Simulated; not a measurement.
# InNHCl: geometry relaxation

System: InNHCl.
Method: PBE0/def2-SVP, RKS, core potentials def2-SVP.

Figures and captions count atoms from 1; the log counts them from 0 in places.

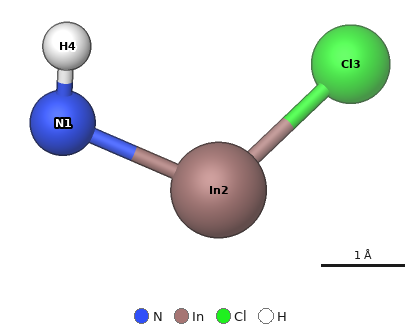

Figure 1. The structure as given in the input (ball-and-stick view, seen at a tilt; atoms are numbered from 1 in the order of the input). Sticks mark near contacts.

Input file:
```yaml
crystal:
  periodic: [false, false, false]
  atoms:
    - {symbol: N, position_ang: [-0.142600, 0.808600, -0.493900]}
    - {symbol: In, position_ang: [-0.411600, -1.217800, -0.153300]}
    - {symbol: Cl, position_ang: [1.391500, -2.211500, 1.018700]}
    - {symbol: H, position_ang: [0.212300, 1.263200, 0.343800]}
basis:
  gaussian: {orbitals: def2-SVP}
relax: {}
hamiltonian: {xc: pbe0}
```

Hardware: 1 thread of Arm Neoverse V2, 24 GiB of memory available, shared host.

Launch command:
```bash
dft run job.yaml --threads 1 --pin off --max-ram 3480MiB --events-out events.jsonl --progress --plain --runs-dir runs
```

What the program printed:
```
The last accepted step is kept in runs//last_step.txt (removed where the run ends without a failure and the disk answers)
Functional definition: PBE0
  name "PBE0"
  parameter a = 0.25
  parameter kappa = 0.804
  parameter beta = 0.06672455060314922
  exchange = (1 - a)*pbe_x(kappa = kappa, mu = beta*pi^2/3) + a*exact_x
  correlation = pbe_c(beta = beta)
751 factors; integrals over basis functions are off by at most 1.9e-4 eV
mean field evaluation 1: about -19175.2896 eV, gradient 7.0e1 eV
mean field evaluation 2: about -19058.2423 eV, gradient 1.5e2 eV
mean field evaluation 4: about -19185.9799 eV, gradient 3.4e1 eV
mean field evaluation 8: about -19189.6946 eV, gradient 3.3e-1 eV
mean field evaluation 16: about -19189.7160 eV, gradient 1.6e-3 eV
mean field -19189.71596886 eV, -705.2090545988 hartree, gradient 1.9e-5 eV, S^2 0.000000; 2 other end points of the search recorded, 0 dependent functions left out
the calculation of the forces begins
reference -19189.71599753 eV, -705.2090556525 hartree; 23, 23 occupied and 40, 40 virtual orbitals, 751 factors
relax step   1: F+E_penalty+E_count = -19189.71596886 eV  Δ(F+E_penalty+E_count) = +0.000e0 eV  max|allowed force component| = 1.699e0 eV/Å  Δτ_max = 0.0000 Å  (50 SCF iters, accepted)
these checks for a lower state are left out or cut short: starts, cluster_reference, orbital_swaps, neighbouring_geometries, increment
751 factors; integrals over basis functions are off by at most 3.3e-4 eV
mean field evaluation 32: about -19190.1315 eV, gradient 1.6e-2 eV
mean field -19190.13153519 eV, -705.2243263800 hartree, gradient 3.1e-5 eV, S^2 0.000000; 0 other end points of the search recorded, 0 dependent functions left out
the calculation of the forces begins
reference -19190.13156422 eV, -705.2243274468 hartree; 23, 23 occupied and 40, 40 virtual orbitals, 751 factors
relax step   2: F+E_penalty+E_count = -19190.13153519 eV  Δ(F+E_penalty+E_count) = -4.156e-1 eV  max|allowed force component| = 9.666e-1 eV/Å  Δτ_max = 0.1942 Å  (35 SCF iters, accepted)
these checks for a lower state are left out or cut short: starts, cluster_reference, orbital_swaps, neighbouring_geometries, increment
751 factors; integrals over basis functions are off by at most 4.0e-4 eV
mean field -19190.36884332 eV, -705.2330472928 hartree, gradient 2.7e-5 eV, S^2 0.000000; 0 other end points of the search recorded, 0 dependent functions left out
the calculation of the forces begins
reference -19190.36887246 eV, -705.2330483637 hartree; 23, 23 occupied and 40, 40 virtual orbitals, 751 factors
relax step   3: F+E_penalty+E_count = -19190.36884332 eV  Δ(F+E_penalty+E_count) = -2.373e-1 eV  max|allowed force component| = 1.153e0 eV/Å  Δτ_max = 0.1949 Å  (34 SCF iters, accepted)
these checks for a lower state are left out or cut short: starts, cluster_reference, orbital_swaps, neighbouring_geometries, increment
751 factors; integrals over basis functions are off by at most 3.9e-4 eV
mean field -19190.60235588 eV, -705.2416287212 hartree, gradient 4.3e-5 eV, S^2 0.000000; 0 other end points of the search recorded, 0 dependent functions left out
the calculation of the forces begins
reference -19190.60238478 eV, -705.2416297830 hartree; 23, 23 occupied and 40, 40 virtual orbitals, 751 factors
relax step   4: F+E_penalty+E_count = -19190.60235588 eV  Δ(F+E_penalty+E_count) = -2.335e-1 eV  max|allowed force component| = 8.396e-1 eV/Å  Δτ_max = 0.1997 Å  (33 SCF iters, accepted)
these checks for a lower state are left out or cut short: starts, cluster_reference, orbital_swaps, neighbouring_geometries, increment
751 factors; integrals over basis functions are off by at most 3.3e-4 eV
mean field -19190.76891728 eV, -705.2477497395 hartree, gradient 2.8e-5 eV, S^2 0.000000; 0 other end points of the search recorded, 0 dependent functions left out
the calculation of the forces begins
reference -19190.76894578 eV, -705.2477507870 hartree; 23, 23 occupied and 40, 40 virtual orbitals, 751 factors
relax step   5: F+E_penalty+E_count = -19190.76891728 eV  Δ(F+E_penalty+E_count) = -1.666e-1 eV  max|allowed force component| = 6.583e-1 eV/Å  Δτ_max = 0.1991 Å  (32 SCF iters, accepted)
these checks for a lower state are left out or cut short: starts, cluster_reference, orbital_swaps, neighbouring_geometries, increment
751 factors; integrals over basis functions are off by at most 2.2e-4 eV
mean field -19190.86907996 eV, -705.2514306502 hartree, gradient 2.5e-5 eV, S^2 0.000000; 0 other end points of the search recorded, 0 dependent functions left out
the calculation of the forces begins
reference -19190.86910836 eV, -705.2514316941 hartree; 23, 23 occupied and 40, 40 virtual orbitals, 751 factors
relax step   6: F+E_penalty+E_count = -19190.86907996 eV  Δ(F+E_penalty+E_count) = -1.002e-1 eV  max|allowed force component| = 3.216e-1 eV/Å  Δτ_max = 0.1986 Å  (31 SCF iters, accepted)
these checks for a lower state are left out or cut short: starts, cluster_reference, orbital_swaps, neighbouring_geometries, increment
751 factors; integrals over basis functions are off by at most 1.9e-4 eV
mean field evaluation 64: about -19190.8639 eV, gradient 1.9e-1 eV
mean field -19190.88400252 eV, -705.2519790442 hartree, gradient 2.5e-5 eV, S^2 0.000000; 0 other end points of the search recorded, 0 dependent functions left out
the calculation of the forces begins
reference -19190.88403078 eV, -705.2519800829 hartree; 23, 23 occupied and 40, 40 virtual orbitals, 751 factors
relax step   7: F+E_penalty+E_count = -19190.88400252 eV  Δ(F+E_penalty+E_count) = -1.492e-2 eV  max|allowed force component| = 6.122e-1 eV/Å  Δτ_max = 0.1360 Å  (31 SCF iters, accepted)
these checks for a lower state are left out or cut short: starts, cluster_reference, orbital_swaps, neighbouring_geometries, increment
751 factors; integrals over basis functions are off by at most 1.8e-4 eV
mean field -19190.89495117 eV, -705.2523813997 hartree, gradient 1.9e-5 eV, S^2 0.000000; 0 other end points of the search recorded, 0 dependent functions left out
the calculation of the forces begins
reference -19190.89497949 eV, -705.2523824403 hartree; 23, 23 occupied and 40, 40 virtual orbitals, 751 factors
relax step   8: F+E_penalty+E_count = -19190.89495117 eV  Δ(F+E_penalty+E_count) = -1.095e-2 eV  max|allowed force component| = 1.860e-1 eV/Å  Δτ_max = 0.0396 Å  (32 SCF iters, accepted)
these checks for a lower state are left out or cut short: starts, cluster_reference, orbital_swaps, neighbouring_geometries, increment
751 factors; integrals over basis functions are off by at most 1.7e-4 eV
mean field -19190.89086992 eV, -705.2522314165 hartree, gradient 1.1e-5 eV, S^2 0.000000; 0 other end points of the search recorded, 0 dependent functions left out
the calculation of the forces begins
reference -19190.89089821 eV, -705.2522324563 hartree; 23, 23 occupied and 40, 40 virtual orbitals, 751 factors
relax step   9: F+E_penalty+E_count = -19190.89086992 eV  Δ(F+E_penalty+E_count) = +4.081e-3 eV  max|allowed force component| = 3.076e-1 eV/Å  Δτ_max = 0.0769 Å  (30 SCF iters, rejected (line search))
these checks for a lower state are left out or cut short: starts, cluster_reference, orbital_swaps, neighbouring_geometries, increment
751 factors; integrals over basis functions are off by at most 1.8e-4 eV
mean field -19190.89835319 eV, -705.2525064218 hartree, gradient 1.3e-5 eV, S^2 0.000000; 0 other end points of the search recorded, 0 dependent functions left out
the calculation of the forces begins
reference -19190.89838149 eV, -705.2525074616 hartree; 23, 23 occupied and 40, 40 virtual orbitals, 751 factors
relax step  10: F+E_penalty+E_count = -19190.89835319 eV  Δ(F+E_penalty+E_count) = -3.402e-3 eV  max|allowed force component| = 1.093e-2 eV/Å  Δτ_max = 0.0337 Å  (32 SCF iters, accepted)
these checks for a lower state are left out or cut short: starts, cluster_reference, orbital_swaps, neighbouring_geometries, increment
751 factors; integrals over basis functions are off by at most 1.8e-4 eV
mean field evaluation 96: about -19190.8984 eV, gradient 1.0e-5 eV
mean field -19190.89837272 eV, -705.2525071395 hartree, gradient 1.0e-5 eV, S^2 0.000000; 0 other end points of the search recorded, 0 dependent functions left out
the calculation of the forces begins
reference -19190.89840102 eV, -705.2525081794 hartree; 23, 23 occupied and 40, 40 virtual orbitals, 751 factors
relax step  11: F+E_penalty+E_count = -19190.89837272 eV  Δ(F+E_penalty+E_count) = -1.953e-5 eV  max|allowed force component| = 1.880e-3 eV/Å  Δτ_max = 0.0032 Å  (25 SCF iters, accepted)
```

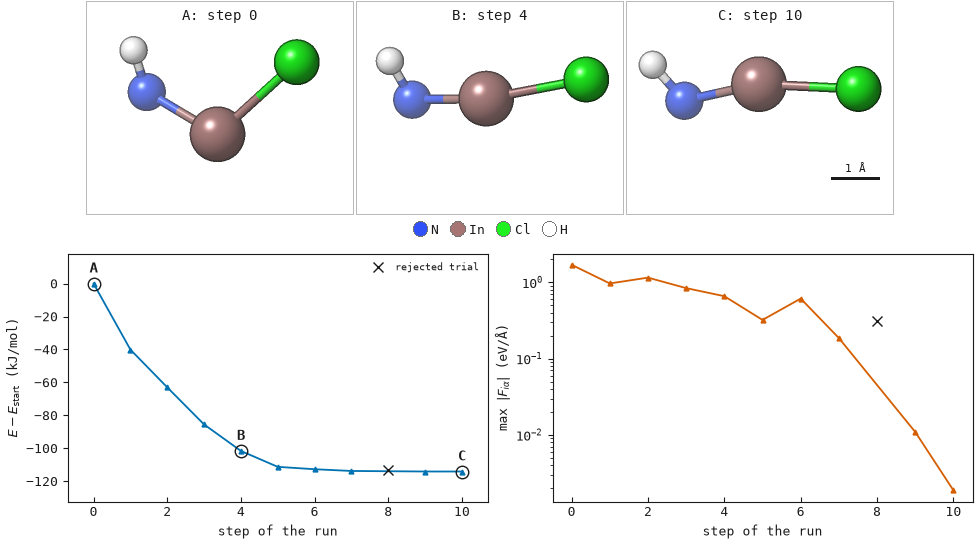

Figure 2. Frames of the relaxation (ball-and-stick view, seen at an oblique angle) above the curves, on which the letters mark them (the first geometry is step 0 here and step 1 in the log).

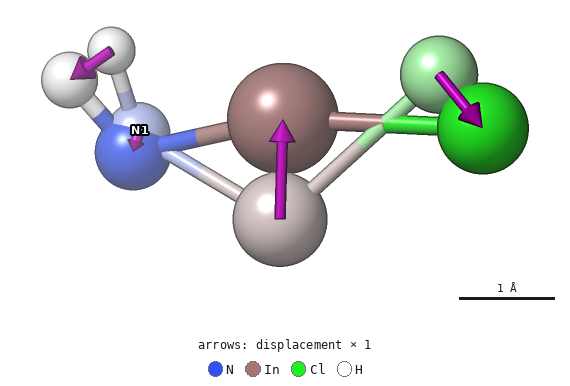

Figure 3. Start (faint) and end (solid) with the displacements as pink arrows, at true length (ball-and-stick view, seen at an oblique angle). The two geometries are laid on each other by the best rigid fit. The largest move after the best rigid fit is that of In2, 1.06 Å. Largest moves by element: In 1.06 Å, Cl 0.76 Å, H 0.57 Å, N 0.19 Å. Among the contacts that change: N1–In2 2.072 → 1.926 Å, In2–Cl3 2.369 → 2.325 Å, N1–H4 1.017 → 1.034 Å. Among the angles that change: N1–In2–Cl3 113.1° → 164.5°, In2–N1–H4 110.3° → 106.4°. After 10 geometry steps the energy has fallen by 114.1 kJ/mol. The largest force component goes from 1.7 to 0.0019 eV/Å. The line search rejected the trial step at point 8 (counted from 0) and went back. (Atoms are counted from 1 in the order of the input.)

```
751 factors; integrals over basis functions are off by at most 1.8e-4 eV
mean field -19190.89837272 eV, -705.2525071395 hartree, gradient 1.0e-5 eV, S^2 0.000000; 1 other end points of the search recorded, 0 dependent functions left out
the calculation of the forces begins
reference -19190.89840102 eV, -705.2525081794 hartree; 23, 23 occupied and 40, 40 virtual orbitals, 751 factors
Total energy: -19190.89840102 eV, -705.2525081794 hartree
Atom 0 at    -0.297655     0.761644    -0.585972 Å, force     0.000079    -0.001868    -0.000977 eV/Å
Atom 1 at     0.427664    -0.769368     0.330264 Å, force    -0.000383     0.000790    -0.001118 eV/Å
Atom 2 at     1.177355    -2.898188     0.887815 Å, force    -0.000337     0.001189     0.000215 eV/Å
Atom 3 at    -0.257764     1.548412     0.083193 Å, force     0.000640    -0.000111     0.001880 eV/Å
Dipole moment:     0.129305     0.006036     0.361774 e Å
```

Trajectory as extended XYZ (Å, eV, eV/Å), 11 frames, from step=1 to step=11:
```
4
Properties=species:S:1:pos:R:3:forces:R:3 step=1 energy=-19189.71597
N    -0.1426    0.8086   -0.4939   -0.4992  -0.6685  -1.6986
In   -0.4116   -1.2178   -0.1533    0.5868   1.3831   0.6132
Cl    1.3915   -2.2115    1.0187    0.0192  -0.5681  -0.0686
H     0.2123    1.2632    0.3438   -0.1068  -0.1465   1.1539
4
Properties=species:S:1:pos:R:3:forces:R:3 step=2 energy=-19190.13154
N    -0.1195    0.8587   -0.6143   -0.2013  -0.5199   0.4003
In   -0.3333   -1.0840   -0.0362    0.9666   0.7978   0.2566
Cl    1.4090   -2.3460    1.0078   -0.4586  -0.2185  -0.2193
H     0.0934    1.2138    0.3580   -0.3068  -0.0594  -0.4376
4
Properties=species:S:1:pos:R:3:forces:R:3 step=3 energy=-19190.36884
N    -0.1302    0.8772   -0.6641   -0.1741  -0.3540   1.1527
In   -0.1928   -0.9929    0.0634    1.0401   0.2200   0.0962
Cl    1.4000   -2.5315    0.9968   -0.6532   0.1356  -0.2823
H    -0.0274    1.2897    0.3191   -0.2128  -0.0016  -0.9666
4
Properties=species:S:1:pos:R:3:forces:R:3 step=4 energy=-19190.60236
N    -0.1899    0.8725   -0.6678   -0.0849  -0.0682   0.8239
In   -0.0168   -0.9186    0.1215    0.8396  -0.2762   0.1612
Cl    1.3543   -2.6700    0.9909   -0.5575   0.2696  -0.2648
H    -0.0981    1.3586    0.2707   -0.1972   0.0748  -0.7203
4
Properties=species:S:1:pos:R:3:forces:R:3 step=5 energy=-19190.76892
N    -0.2504    0.8608   -0.6621    0.1019  -0.5269   0.6583
In    0.1656   -0.8686    0.1838    0.2598   0.3430  -0.2143
Cl    1.2881   -2.7653    0.9718   -0.1939   0.0001  -0.0786
H    -0.1538    1.4156    0.2218   -0.1678   0.1838  -0.3654
4
Properties=species:S:1:pos:R:3:forces:R:3 step=6 energy=-19190.86908
N    -0.2973    0.8083   -0.6313    0.0527   0.0366   0.2914
In    0.3400   -0.7927    0.2409    0.1981  -0.3216   0.0474
Cl    1.2156   -2.8481    0.9417   -0.1226   0.1581  -0.0858
H    -0.2088    1.4750    0.1641   -0.1282   0.1269  -0.2530
4
Properties=species:S:1:pos:R:3:forces:R:3 step=7 energy=-19190.88400
N    -0.3207    0.7745   -0.6021    0.2404   0.0336   0.6122
In    0.4518   -0.7666    0.3139   -0.1441   0.1150  -0.1619
Cl    1.1739   -2.9183    0.9051   -0.0601   0.2357  -0.0654
H    -0.2554    1.5530    0.0985   -0.0362  -0.3843  -0.3849
4
Properties=species:S:1:pos:R:3:forces:R:3 step=8 energy=-19190.89495
N    -0.2954    0.7698   -0.5790   -0.0600  -0.0310  -0.1860
In    0.4166   -0.7823    0.3049    0.0734  -0.0527   0.1444
Cl    1.1861   -2.9016    0.9023   -0.0513   0.0960  -0.0626
H    -0.2577    1.5566    0.0871    0.0379  -0.0123   0.1042
4
Properties=species:S:1:pos:R:3:forces:R:3 step=9 energy=-19190.89087 accepted=F
N    -0.2884    0.7388   -0.5822   -0.1036   0.3076  -0.0653
In    0.4336   -0.7500    0.3726    0.0715  -0.2152   0.0301
Cl    1.1663   -2.8885    0.8587    0.0662  -0.1515   0.0832
H    -0.2619    1.5423    0.0662   -0.0341   0.0591  -0.0480
4
Properties=species:S:1:pos:R:3:forces:R:3 step=10 energy=-19190.89835
N    -0.2976    0.7608   -0.5857    0.0043  -0.0052   0.0082
In    0.4286   -0.7687    0.3332   -0.0062   0.0094  -0.0109
Cl    1.1769   -2.8990    0.8862    0.0013  -0.0009   0.0031
H    -0.2583    1.5493    0.0816    0.0007  -0.0033  -0.0003
4
Properties=species:S:1:pos:R:3:forces:R:3 step=11 energy=-19190.89837
N    -0.2977    0.7616   -0.5860    0.0001  -0.0019  -0.0010
In    0.4277   -0.7694    0.3303   -0.0004   0.0008  -0.0011
Cl    1.1774   -2.8982    0.8878   -0.0003   0.0012   0.0002
H    -0.2578    1.5484    0.0832    0.0006  -0.0001   0.0019
```

Key numbers:

```tsv
quantity	value
outcome	converged
total energy	−705.252508 hartree
basis functions	63
largest force	0.002 eV/Å
SCF solution under orbital rotations	stable
dipole moment	1.85 D
wall time	23 s
peak memory	0.13 GiB
```
